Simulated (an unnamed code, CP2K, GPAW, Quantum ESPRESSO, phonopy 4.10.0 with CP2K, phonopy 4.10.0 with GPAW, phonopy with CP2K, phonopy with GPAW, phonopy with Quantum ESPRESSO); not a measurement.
# SiPbS3 (Pm-3m): modes at Γ in several programs, part 2 of 3

Is this structure of SiPbS3 (Pm-3m) stable at the zone centre, and do the programs agree?

Quantum ESPRESSO 7.5; DFT LDA, scalar-relativistic, plane waves, JTH PAW pseudopotentials (first level; the others are named where they enter).

So far, highest optical zone-centre mode (no LO-TO term) (cm⁻¹): step 5 (force constants by phonopy, Quantum ESPRESSO LDA (own cell)) 329.

The structure was built from a prototype and need not be the compound's stable phase.

## 7. Forces on displaced atoms, GPAW LDA (own cell)

Level of this step: DFT LDA, scalar-relativistic, plane waves, GPAW PAW setups (GPAW).

The input, forces.py:

```python
import os
import numpy as np
from ase.io import read, write
from gpaw import GPAW, PW, FermiDirac
from glob import glob
from ase.parallel import parprint, world

def calculator(label):
    return GPAW(mode=PW(500), xc='LDA', kpts={'size': (8, 8, 8), 'gamma': True}, occupations=FermiDirac(0.1),
                convergence={'forces': 1e-4, 'density': 1e-7}, maxiter=200, txt=label + '.txt')

forces = []
for name in sorted(glob('POSCAR-*')):
    atoms = read(name, format='vasp')
    atoms.calc = calculator(name.replace('POSCAR', 'disp'))
    forces.append(atoms.get_forces())
    parprint(name, 'energy', round(atoms.get_potential_energy(), 6), 'eV  largest force', round(float(abs(forces[-1]).max()), 5), 'eV/A', flush=True)
if world.rank == 0:
    np.save('forces.npy', np.array(forces))
```

The input, POSCAR:

```
Pb Si S 
 1.0000000000000000
     4.5482933000000010    0.0000000000000000    0.0000000000000000
     0.0000000000000000    4.5482933000000010    0.0000000000000000
     0.0000000000000000    0.0000000000000000    4.5482933000000010
 Pb  Si  S  
   1   1   3
Direct
  0.0000000000000000  0.0000000000000000  0.0000000000000000
  0.5000000000000000  0.5000000000000000  0.5000000000000000
  0.5000000000000000  0.5000000000000000  0.0000000000000000
  0.5000000000000000  0.0000000000000000  0.5000000000000000
  0.0000000000000000  0.5000000000000000  0.5000000000000000
```

The input, displace.py:

```python
import phonopy
from phonopy.interface.calculator import read_crystal_structure, write_supercells_with_displacements

cell, info = read_crystal_structure('POSCAR', interface_mode='vasp')
ph = phonopy.Phonopy(cell, supercell_matrix=[1, 1, 1], primitive_matrix='P')
ph.generate_displacements(distance=0.02)
write_supercells_with_displacements('vasp', ph.supercell, ph.supercells_with_displacements)
ph.save('phonopy_disp.yaml')
print(len(ph.supercells_with_displacements), 'displaced supercells of', len(ph.supercell), 'atoms')
```

Launch:

```bash
> python displace.py
> mpirun -n 4 gpaw python forces.py
```

Log:

```text
POSCAR-001 energy -25.678805 eV  largest force 0.02997 eV/A
POSCAR-002 energy -25.678138 eV  largest force 0.09456 eV/A
POSCAR-003 energy -25.677683 eV  largest force 0.13148 eV/A
```

Numbers from this step:

```
net force left over, by displaced cell : 0, 0, 0 eV/Å
```

The largest force components lie between 0.030 and 0.13 eV/Å.

## 8. Force constants by phonopy, GPAW LDA (own cell)

The input, phonons.py:

```python
import numpy as np
import phonopy

ph = phonopy.load('phonopy_disp.yaml', produce_fc=False, is_nac=False)
f = np.load('forces.npy')
ph.forces = f - f.mean(axis=1, keepdims=True)
ph.produce_force_constants()
ph.symmetrize_force_constants()
ph.run_qpoints([[0, 0, 0]])
print('THz', np.round(ph.qpoints.frequencies[0], 3))
ph.set_irreps([0, 0, 0], degeneracy_tolerance=0.05)
ph.show_irreps()
```

Launch:

```bash
> python phonons.py
```

Log:

```text
THz [-4.442 -4.442 -4.442 -2.846 -2.846 -2.846 -0.866 -0.866 -0.866 -0.
  0.     0.     9.95   9.95   9.95 ]

-------------------------------
  Irreducible representations
-------------------------------
q-point: [0. 0. 0.]
Point group: m-3m
Point group at q-point: m-3m

Original rotation matrices:

     1         2         3         4         5         6
 --------  --------  --------  --------  --------  --------
  1  0  0  -1  0  0   0 -1  0   0  1  0  -1  0  0   1  0  0
  0  1  0   0 -1  0   1  0  0  -1  0  0   0 -1  0   0  1  0
  0  0  1   0  0 -1   0  0  1   0  0 -1   0  0  1   0  0 -1

     7         8         9        10        11        12
 --------  --------  --------  --------  --------  --------
  0  1  0   0 -1  0   1  0  0  -1  0  0   0 -1  0   0  1  0
 -1  0  0   1  0  0   0 -1  0   0  1  0  -1  0  0   1  0  0
  0  0  1   0  0 -1   0  0 -1   0  0  1   0  0 -1   0  0  1

    13        14        15        16        17        18
 --------  --------  --------  --------  --------  --------
 -1  0  0   1  0  0   0  1  0   0 -1  0   0  0  1   0  0 -1
  0  1  0   0 -1  0   1  0  0  -1  0  0   1  0  0  -1  0  0
  0  0 -1   0  0  1   0  0 -1   0  0  1   0  1  0   0 -1  0

    19        20        21        22        23        24
 --------  --------  --------  --------  --------  --------
  0  0  1   0  0 -1   0  0  1   0  0 -1   0  0  1   0  0 -1
  0 -1  0   0  1  0  -1  0  0   1  0  0   0  1  0   0 -1  0
  1  0  0  -1  0  0   0 -1  0   0  1  0  -1  0  0   1  0  0

    25        26        27        28        29        30
 --------  --------  --------  --------  --------  --------
  0  0 -1   0  0  1   0  0 -1   0  0  1   0  0 -1   0  0  1
  1  0  0  -1  0  0   0 -1  0   0  1  0  -1  0  0   1  0  0
  0 -1  0   0  1  0  -1  0  0   1  0  0   0  1  0   0 -1  0

    31        32        33        34        35        36
 --------  --------  --------  --------  --------  --------
  0  0 -1   0  0  1   0  1  0   0 -1  0   1  0  0  -1  0  0
[...]
37        38        39        40        41        42
 --------  --------  --------  --------  --------  --------
[...]
43        44        45        46        47        48
 --------  --------  --------  --------  --------  --------
[...]
Transformation matrix:

 1.000  0.000  0.000
 0.000  1.000  0.000
 0.000  0.000  1.000

Rotation matrices after transformation matrix:

     E         i        C4        S4       C4^2       sgh
 --------  --------  --------  --------  --------  --------
[...]
C4        S4       C4^2       sgh       C2        sgd
 --------  --------  --------  --------  --------  --------
[...]
C4^2       sgh       C2        sgd       C3        S6
 --------  --------  --------  --------  --------  --------
[...]
C2        sgd       C3        S6        C4        S4
 --------  --------  --------  --------  --------  --------
[...]
C3        S6        C2        sgd       C3        S6
 --------  --------  --------  --------  --------  --------
[...]
C4        S4        C3        S6        C4        S4
 --------  --------  --------  --------  --------  --------
[...]
0  1  0   0 -1  0   0  0  1   0  0 -1   0  0  1   0  0 -1
  1  0  0  -1  0  0   1  0  0  -1  0  0   0 -1  0   0  1  0

    C3        S6        C2        sgd       C3        S6
 --------  --------  --------  --------  --------  --------
  0 -1  0   0  1  0  -1  0  0   1  0  0   0 -1  0   0  1  0
  0  0  1   0  0 -1   0  0  1   0  0 -1   0  0 -1   0  0  1
 -1  0  0   1  0  0   0  1  0   0 -1  0   1  0  0  -1  0  0

    C2        sgd       C3        S6        C4        S4
 --------  --------  --------  --------  --------  --------
 -1  0  0   1  0  0   0  1  0   0 -1  0   1  0  0  -1  0  0
  0  0 -1   0  0  1   0  0 -1   0  0  1   0  0 -1   0  0  1
  0 -1  0   0  1  0  -1  0  0   1  0  0   0  1  0   0 -1  0

Character table:

  1 (  -4.442): T1u
    ( 3,   0.0) ( 3, 180.0) ( 1,   0.0) ( 1, 180.0) ( 1, 180.0) ( 1,   0.0)
    ( 1,   0.0) ( 1, 180.0) ( 1, 180.0) ( 1,   0.0) ( 1, 180.0) ( 1,   0.0)
    ( 1, 180.0) ( 1,   0.0) ( 1, 180.0) ( 1,   0.0) ( 0,   0.0) ( 0,   0.0)
    ( 1, 180.0) ( 1,   0.0) ( 0,   0.0) ( 0,   0.0) ( 1,   0.0) ( 1, 180.0)
    ( 0,   0.0) ( 0,   0.0) ( 1, 180.0) ( 1,   0.0) ( 0,   0.0) ( 0,   0.0)
    ( 1,   0.0) ( 1, 180.0) ( 0,   0.0) ( 0,   0.0) ( 1,   0.0) ( 1, 180.0)
    ( 0,   0.0) ( 0,   0.0) ( 1, 180.0) ( 1,   0.0) ( 0,   0.0) ( 0,   0.0)
    ( 1, 180.0) ( 1,   0.0) ( 0,   0.0) ( 0,   0.0) ( 1,   0.0) ( 1, 180.0)

  4 (  -2.846): T2u
    ( 3,   0.0) ( 3, 180.0) ( 1, 180.0) ( 1,   0.0) ( 1, 180.0) ( 1,   0.0)
    ( 1, 180.0) ( 1,   0.0) ( 1, 180.0) ( 1,   0.0) ( 1,   0.0) ( 1, 180.0)
    ( 1, 180.0) ( 1,   0.0) ( 1,   0.0) ( 1, 180.0) ( 0,   0.0) ( 0,   0.0)
    ( 1,   0.0) ( 1, 180.0) ( 0,   0.0) ( 0,   0.0) ( 1, 180.0) ( 1,   0.0)
    ( 0,   0.0) ( 0,   0.0) ( 1,   0.0) ( 1, 180.0) ( 0,   0.0) ( 0,   0.0)
    ( 1, 180.0) ( 1,   0.0) ( 0,   0.0) ( 0,   0.0) ( 1, 180.0) ( 1,   0.0)
    ( 0,   0.0) ( 0,   0.0) ( 1,   0.0) ( 1, 180.0) ( 0,   0.0) ( 0,   0.0)
    ( 1,   0.0) ( 1, 180.0) ( 0,   0.0) ( 0,   0.0) ( 1, 180.0) ( 1,   0.0)

  7 (  -0.866): T1u
[...]
10 (  -0.000): T1u
[...]
13 (   9.950): T1u
    ( 3,   0.0) ( 3, 180.0) ( 1,   0.0) ( 1, 180.0) ( 1, 180.0) ( 1,   0.0)
    ( 1,   0.0) ( 1, 180.0) ( 1, 180.0) ( 1,   0.0) ( 1, 180.0) ( 1,   0.0)
    ( 1, 180.0) ( 1,   0.0) ( 1, 180.0) ( 1,   0.0) ( 0,   0.0) ( 0,   0.0)
    ( 1, 180.0) ( 1,   0.0) ( 0,   0.0) ( 0,   0.0) ( 1,   0.0) ( 1, 180.0)
    ( 0,   0.0) ( 0,   0.0) ( 1, 180.0) ( 1,   0.0) ( 0,   0.0) ( 0,   0.0)
    ( 1,   0.0) ( 1, 180.0) ( 0,   0.0) ( 0,   0.0) ( 1,   0.0) ( 1, 180.0)
    ( 0,   0.0) ( 0,   0.0) ( 1, 180.0) ( 1,   0.0) ( 0,   0.0) ( 0,   0.0)
    ( 1, 180.0) ( 1,   0.0) ( 0,   0.0) ( 0,   0.0) ( 1,   0.0) ( 1, 180.0)
```

Worked out from the results:

* highest optical zone-centre mode (no LO-TO term): 331.9 cm⁻¹
* lowest optical zone-centre mode: -148.2 cm⁻¹

No LO-TO term; unit eigenvectors of the mass-weighted matrix. The modes at Γ (shares of kinetic energy by element, %) (negative means imaginary):

| mode | frequency (cm⁻¹) | symmetry | Pb % | Si % | S % |
| --- | --- | --- | --- | --- | --- |
| 1 | -148.2 | T1u | 8 | 24 | 68 |
| 2 | -148.2 | T1u | 8 | 24 | 68 |
| 3 | -148.2 | T1u | 8 | 24 | 68 |
| 4 | -94.9 | T2u | 0 | 0 | 100 |
| 5 | -94.9 | T2u | 0 | 0 | 100 |
| 6 | -94.9 | T2u | 0 | 0 | 100 |
| 7 | -28.9 | T1u | 30 | 47 | 23 |
| 8 | -28.9 | T1u | 30 | 47 | 23 |
| 9 | -28.9 | T1u | 30 | 47 | 23 |
| 10 | 0.0 | T1u | 63 | 8 | 29 |
| 11 | 0.0 | T1u | 63 | 8 | 29 |
| 12 | 0.0 | T1u | 63 | 8 | 29 |
| 13 | 331.9 | T1u | 0 | 21 | 79 |
| 14 | 331.9 | T1u | 0 | 21 | 79 |
| 15 | 331.9 | T1u | 0 | 21 | 79 |

The highest optical mode goes from 329 cm⁻¹ in the first level to 332 cm⁻¹, in a cell 0.3 % larger.

## 9. The two compared: Quantum ESPRESSO LDA JTH PAW 40 (own cell) and GPAW LDA 500 (own cell)

Both runs label their modes, so like is set beside like.

Worked out from the results:

- root-mean-square difference: 2.82 cm⁻¹
- largest difference: 3.38 cm⁻¹

Optical modes, paired by symmetry label. Frequencies side by side, by row:

| q (reciprocal lattice) | mode | Quantum ESPRESSO LDA JTH PAW 40 (own cell) (cm⁻¹) | GPAW LDA 500 (own cell) (cm⁻¹) |
| --- | --- | --- | --- |
| 0 0 0 | 1 | -145.7 | -148.2 |
| 0 0 0 | 2 | -145.7 | -148.2 |
| 0 0 0 | 3 | -145.7 | -148.2 |
| 0 0 0 | 4 | -91.65 | -94.94 |
| 0 0 0 | 5 | -91.65 | -94.94 |
| 0 0 0 | 6 | -91.65 | -94.94 |
| 0 0 0 | 7 | -27.05 | -28.89 |
| 0 0 0 | 8 | -27.05 | -28.89 |
| 0 0 0 | 9 | -27.05 | -28.89 |
| 0 0 0 | 13 | 328.5 | 331.9 |
| 0 0 0 | 14 | 328.5 | 331.9 |
| 0 0 0 | 15 | 328.5 | 331.9 |

The largest difference on the solved modes is 3.4 cm⁻¹, 1.0 % of the first level's highest frequency, on a mode that goes from 329 to 332 cm⁻¹.

## 10. The level's own cell, CP2K LDA DZVP-MOLOPT-SR-GTH

A level has its own equilibrium cell, which is sought here; levels that aren't relaxed below take the first one's cell. Gaussian orbitals (DZVP-MOLOPT-SR-GTH) carry the states and a plane-wave grid the density; both limit the forces.

This step: DFT LDA, Gaussian and plane waves, DZVP-MOLOPT-SR-GTH basis, GTH pseudopotentials (CP2K 2026.2).

The input, relax.py:

```python
import os
import numpy as np
from ase.io import read, write
from ase.units import Rydberg
from ase.calculators.cp2k import CP2K
from ase.constraints import FixSymmetry
from ase.optimize import BFGS
from ase.filters import FrechetCellFilter

INP = '''&FORCE_EVAL
 &DFT
  &XC
   &XC_FUNCTIONAL PADE
   &END
  &END
  &MGRID
   REL_CUTOFF 60
  &END
  &QS
   EPS_DEFAULT 1E-12
  &END
  &KPOINTS
   SCHEME MONKHORST-PACK 8 8 8
   GAMMA_CENTERED T
  &END
  &SCF
   EPS_SCF 2E-8
   SCF_GUESS ATOMIC
   ADDED_MOS 10
   &DIAGONALIZATION
   &END
   &MIXING
    METHOD BROYDEN_MIXING
    ALPHA 0.2
    NBUFFER 10
   &END
   &SMEAR
    METHOD FERMI_DIRAC
    ELECTRONIC_TEMPERATURE 1160
   &END
  &END
 &END
&END'''

def calculator(label):
    return CP2K(command='mpirun -n 4 cp2k.psmp -s', label=label, xc=None, basis_set='DZVP-MOLOPT-SR-GTH', basis_set_file='BASIS_MOLOPT',
                potential_file='GTH_POTENTIALS', pseudo_potential='GTH-PADE', cutoff=800 * Rydberg, max_scf=200,
                stress_tensor=True, print_level='MEDIUM', inp=INP)

atoms = read('POSCAR')
atoms.set_constraint(FixSymmetry(atoms, symprec=1e-3))
atoms.calc = calculator('relax')
opt = BFGS(FrechetCellFilter(atoms), trajectory='relax.traj')
if not opt.run(fmax=0.002, steps=80):
    raise RuntimeError('relaxation not converged')
print('cell', atoms.cell.cellpar().round(4), 'volume per atom', round(atoms.get_volume() / len(atoms), 4))
```

The input, POSCAR:

```
Pb Si S 
 1.0000000000000000
     4.5435250000000016    0.0000000000000000    0.0000000000000000
     0.0000000000000000    4.5435250000000016    0.0000000000000000
     0.0000000000000000    0.0000000000000000    4.5435250000000016
 Pb  Si  S  
   1   1   3
Direct
  0.0000000000000000  0.0000000000000000  0.0000000000000000
  0.5000000000000000  0.5000000000000000  0.5000000000000000
  0.5000000000000000  0.5000000000000000  0.0000000000000000
  0.5000000000000000  0.0000000000000000  0.5000000000000000
  0.0000000000000000  0.5000000000000000  0.5000000000000000
```

Launch:

```bash
> python relax.py
```

Log:

```text
[clock times left out]
Step          Energy          fmax
BFGS:    0    -1043.319999        0.031528
BFGS:    1    -1043.320040        0.028858
BFGS:    2    -1043.320251        0.000122
cell [ 4.5484  4.5484  4.5484 90.     90.     90.    ] volume per atom 18.8189
```

Step by step:

| step | energy less that of the first step (eV) | volume (Å³) |
| --- | --- | --- |
| 1 | 0.0000 | 93.79 |
| 2 | 0.0000 | 93.82 |
| 3 | -0.0003 | 94.09 |

| conventional cell, symmetrised | before | after | change |
| --- | --- | --- | --- |
| a (Å) | 4.544 | 4.548 | +0.1 % |
| b (Å) | 4.544 | 4.548 | +0.1 % |
| c (Å) | 4.544 | 4.548 | +0.1 % |
| volume (Å³/atom) | 18.76 | 18.82 | +0.3 % |

Final coordinates:

```cif
data_structure
_symmetry_space_group_name_H-M 'P 1'
_symmetry_Int_Tables_number 1
_cell_length_a 4.5484
_cell_length_b 4.5484
_cell_length_c 4.5484
_cell_angle_alpha 90.000
_cell_angle_beta 90.000
_cell_angle_gamma 90.000
_cell_volume 94.09
loop_
_atom_site_label
_atom_site_type_symbol
_atom_site_fract_x
_atom_site_fract_y
_atom_site_fract_z
_atom_site_occupancy
Pb1 Pb 0.00000 0.00000 0.00000 1
Si2 Si 0.50000 0.50000 0.50000 1
S3 S 0.50000 0.50000 0.00000 1
S4 S 0.50000 0.00000 0.50000 1
S5 S 0.00000 0.50000 0.50000 1
```

Its volume is 0.3 % above that of the first level.

## 11. Forces on displaced atoms, CP2K LDA DZVP-MOLOPT-SR-GTH (own cell)

The input, forces.py:

```python
import os
import numpy as np
from ase.io import read, write
from ase.units import Rydberg
from ase.calculators.cp2k import CP2K
from glob import glob

INP = '''&FORCE_EVAL
 &DFT
  &XC
   &XC_FUNCTIONAL PADE
   &END
  &END
  &MGRID
   REL_CUTOFF 60
  &END
  &QS
   EPS_DEFAULT 1E-12
  &END
  &KPOINTS
   SCHEME MONKHORST-PACK 8 8 8
   GAMMA_CENTERED T
  &END
  &SCF
   EPS_SCF 2E-8
   SCF_GUESS ATOMIC
   ADDED_MOS 10
   &DIAGONALIZATION
   &END
   &MIXING
    METHOD BROYDEN_MIXING
    ALPHA 0.2
    NBUFFER 10
   &END
   &SMEAR
    METHOD FERMI_DIRAC
    ELECTRONIC_TEMPERATURE 1160
   &END
  &END
 &END
&END'''

def calculator(label):
    return CP2K(command='mpirun -n 4 cp2k.psmp -s', label=label, xc=None, basis_set='DZVP-MOLOPT-SR-GTH', basis_set_file='BASIS_MOLOPT',
                potential_file='GTH_POTENTIALS', pseudo_potential='GTH-PADE', cutoff=800 * Rydberg, max_scf=200,
                stress_tensor=False, print_level='MEDIUM', inp=INP)

forces = []
for name in sorted(glob('POSCAR-*')):
    atoms = read(name, format='vasp')
    atoms.calc = calculator(name.replace('POSCAR', 'disp'))
    forces.append(atoms.get_forces())
    print(name, 'energy', round(atoms.get_potential_energy(), 6), 'eV  largest force', round(float(abs(forces[-1]).max()), 5), 'eV/A', flush=True)
    atoms.calc.close()
np.save('forces.npy', np.array(forces))
```

The input, POSCAR:

```
Pb Si S 
 1.0000000000000000
     4.5483604000000000    0.0000000000000000    0.0000000000000000
     0.0000000000000000    4.5483604000000000    0.0000000000000000
     0.0000000000000000    0.0000000000000000    4.5483604000000000
 Pb  Si  S  
   1   1   3
Direct
  0.0000000000000000  0.0000000000000000  0.0000000000000000
  0.5000000000000000  0.5000000000000000  0.5000000000000000
  0.5000000000000000  0.5000000000000000  0.0000000000000000
  0.5000000000000000  0.0000000000000000  0.5000000000000000
  0.0000000000000000  0.5000000000000000  0.5000000000000000
```

displace.py is that of step 7.

Launch:

```bash
> python displace.py
> python forces.py
```

Log:

```text
POSCAR-001 energy -1043.320535 eV  largest force 0.02843 eV/A
POSCAR-002 energy -1043.320015 eV  largest force 0.08206 eV/A
POSCAR-003 energy -1043.319437 eV  largest force 0.12728 eV/A
```

The largest force components lie between 0.028 and 0.13 eV/Å.

## 12. Force constants by phonopy, CP2K LDA DZVP-MOLOPT-SR-GTH (own cell)

phonons.py is that of step 8.

Launch:

```bash
> python phonons.py
```

Log:

```text
THz [-4.595 -4.595 -4.595 -2.769 -2.769 -2.769 -0.755 -0.755 -0.755 -0.
 -0.     0.     9.673  9.673  9.673]

-------------------------------
  Irreducible representations
-------------------------------
q-point: [0. 0. 0.]
Point group: m-3m
Point group at q-point: m-3m

Original rotation matrices:

     1         2         3         4         5         6
 --------  --------  --------  --------  --------  --------
  1  0  0  -1  0  0   0 -1  0   0  1  0  -1  0  0   1  0  0
  0  1  0   0 -1  0   1  0  0  -1  0  0   0 -1  0   0  1  0
  0  0  1   0  0 -1   0  0  1   0  0 -1   0  0  1   0  0 -1

     7         8         9        10        11        12
 --------  --------  --------  --------  --------  --------
[...]
13        14        15        16        17        18
 --------  --------  --------  --------  --------  --------
[...]
37        38        39        40        41        42
[...]
43        44        45        46        47        48
[...]
Transformation matrix:

 1.000  0.000  0.000
 0.000  1.000  0.000
[...]
C2        sgd       C3        S6        C4        S4
[...]
C3        S6        C2        sgd       C3        S6
[...]
C4        S4        C3        S6        C4        S4
[...]
C3        S6        C2        sgd       C3        S6
 --------  --------  --------  --------  --------  --------
[...]
C2        sgd       C3        S6        C4        S4
 --------  --------  --------  --------  --------  --------
[...]
0  0 -1   0  0  1   0  0 -1   0  0  1   0  0 -1   0  0  1
  0 -1  0   0  1  0  -1  0  0   1  0  0   0  1  0   0 -1  0

Character table:

  1 (  -4.595): T1u
    ( 3,   0.0) ( 3, 180.0) ( 1,   0.0) ( 1, 180.0) ( 1, 180.0) ( 1,   0.0)
    ( 1,   0.0) ( 1, 180.0) ( 1, 180.0) ( 1,   0.0) ( 1, 180.0) ( 1,   0.0)
    ( 1, 180.0) ( 1,   0.0) ( 1, 180.0) ( 1,   0.0) ( 0,   0.0) ( 0,   0.0)
[...]
4 (  -2.769): T2u
[...]
7 (  -0.755): T1u
[...]
10 (  -0.000): T1u
[...]
13 (   9.673): T1u
[...]
( 0,   0.0) ( 0,   0.0) ( 1, 180.0) ( 1,   0.0) ( 0,   0.0) ( 0,   0.0)
    ( 1, 180.0) ( 1,   0.0) ( 0,   0.0) ( 0,   0.0) ( 1,   0.0) ( 1, 180.0)
```

Numbers from this step:

- highest optical zone-centre mode (no LO-TO term): 322.6 cm⁻¹
- lowest optical zone-centre mode: -153.3 cm⁻¹

No LO-TO term; unit eigenvectors of the mass-weighted matrix. The modes at Γ (shares of kinetic energy by element, %) (negative means imaginary):

| mode | frequency (cm⁻¹) | symmetry | Pb % | Si % | S % |
| --- | --- | --- | --- | --- | --- |
| 1 | -153.3 | T1u | 7 | 27 | 66 |
| 2 | -153.3 | T1u | 7 | 27 | 66 |
| 3 | -153.3 | T1u | 7 | 27 | 66 |
| 4 | -92.4 | T2u | 0 | 0 | 100 |
| 5 | -92.4 | T2u | 0 | 0 | 100 |
| 6 | -92.4 | T2u | 0 | 0 | 100 |
| 7 | -25.2 | T1u | 30 | 47 | 23 |
| 8 | -25.2 | T1u | 30 | 47 | 23 |
| 9 | -25.2 | T1u | 30 | 47 | 23 |
| 10 | 0.0 | T1u | 63 | 8 | 29 |
| 11 | 0.0 | T1u | 63 | 8 | 29 |
| 12 | 0.0 | T1u | 63 | 8 | 29 |
| 13 | 322.6 | T1u | 0 | 17 | 83 |
| 14 | 322.6 | T1u | 0 | 17 | 83 |
| 15 | 322.6 | T1u | 0 | 17 | 83 |

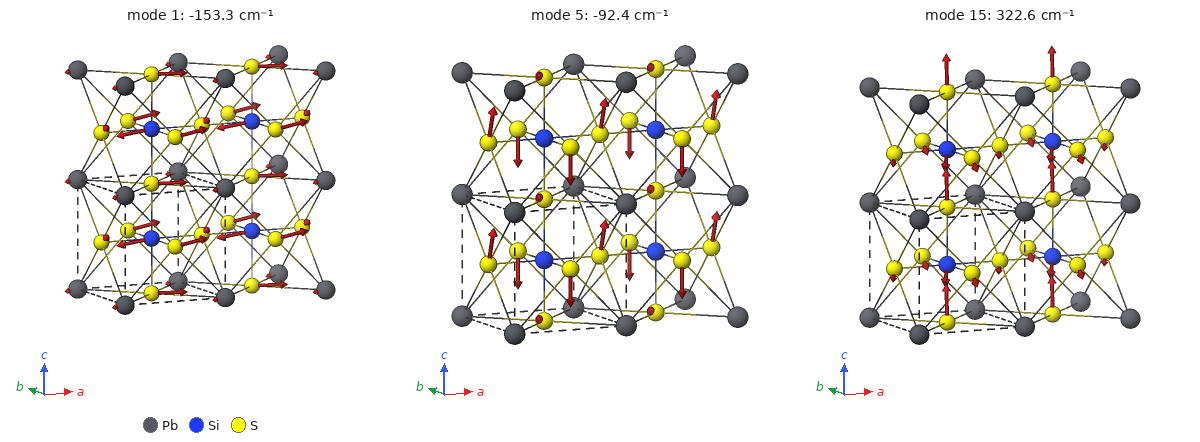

Displacement patterns of modes 1, 5 and 15 at Γ; arrows are exaggerated. 2×1×2 cells are drawn. Some periodic images of atoms are drawn too.

The highest optical mode goes from 329 cm⁻¹ in the first level to 323 cm⁻¹, in a cell 0.3 % larger, which alone would push it that way.

## 13. The two compared: Quantum ESPRESSO LDA JTH PAW 40 (own cell) and CP2K LDA DZVP-MOLOPT-SR-GTH 800 (own cell)

Worked out from the results:

* root-mean-square difference: 4.89 cm⁻¹
* largest difference: 7.57 cm⁻¹

Optical modes, paired by symmetry label. Frequencies side by side, by row:

| q (reciprocal lattice) | mode | Quantum ESPRESSO LDA JTH PAW 40 (own cell) (cm⁻¹) | CP2K LDA DZVP-MOLOPT-SR-GTH 800 (own cell) (cm⁻¹) |
| --- | --- | --- | --- |
| 0 0 0 | 1 | -145.7 | -153.3 |
| 0 0 0 | 2 | -145.7 | -153.3 |
| 0 0 0 | 3 | -145.7 | -153.3 |
| 0 0 0 | 4 | -91.65 | -92.37 |
| 0 0 0 | 5 | -91.65 | -92.37 |
| 0 0 0 | 6 | -91.65 | -92.37 |
| 0 0 0 | 7 | -27.05 | -25.19 |
| 0 0 0 | 8 | -27.05 | -25.19 |
| 0 0 0 | 9 | -27.05 | -25.19 |
| 0 0 0 | 13 | 328.5 | 322.6 |
| 0 0 0 | 14 | 328.5 | 322.6 |
| 0 0 0 | 15 | 328.5 | 322.6 |

The largest difference on the solved modes is 7.6 cm⁻¹, 2.3 % of the first level's highest frequency, on a mode that goes from 146i to 153i cm⁻¹.

(Part 2 of 3 ends here.)

[Host names and launcher messages were left out of these logs when they were recorded.]

[Logs are printed without paths, hosts, clocks, repeated set-up lines and the standing remarks that a program may print on its own settings, such as how far it seeks lower states.]

[Hosts, paths, dates, database ids (printed as entryN), source tags and the programs' standing remarks are cut or masked in the printed files.]
